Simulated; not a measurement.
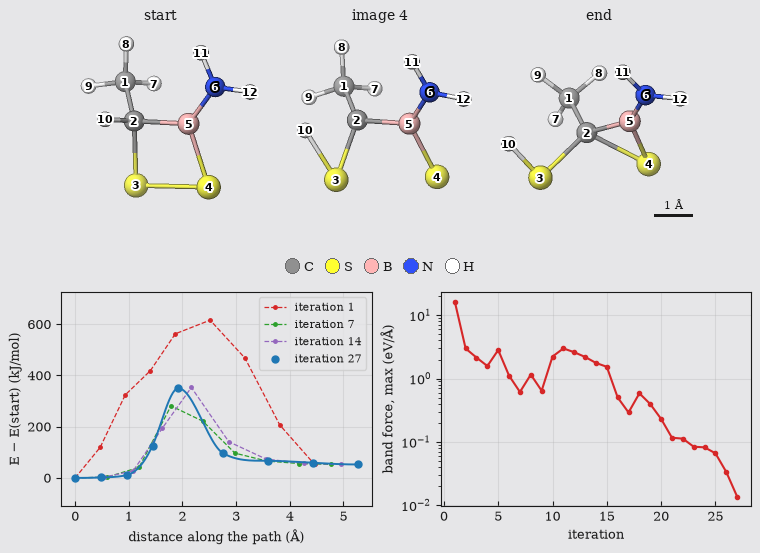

A nudged-elastic-band calculation for C2H6BNS2. Images are numbered from 0 (start) to 8 (end). The plot follows the band through its iterations. A ball-and-stick model, seen from a free direction.

These are results of RKS PBE0-D4/def2-SVP, not measurements. Settings: 7 movable images; climbing image; force threshold 0.03 eV/Å; iteration limit 60; starting path through a guess of the saddle point.

Question: How did the profile develop, and is the result final?

Answer: The result is final at these settings. The band converged in 27 iterations. The largest component of the band force went from 16 to 0.014 eV/Å. The climbing image converged on the top of the path. Its vibrational analysis gives one imaginary mode (1679i cm⁻¹), as a transition state must have. The first iteration put the highest image at 616.1 kJ/mol. The highest point, image 4, lies 350.3 kJ/mol above the start and 297.7 kJ/mol above the end; the end is at +52.6 kJ/mol relative to the start.

The run took 10 min on 2 threads of Arm Neoverse V2, on a shared host, peak memory 0.33 GiB.
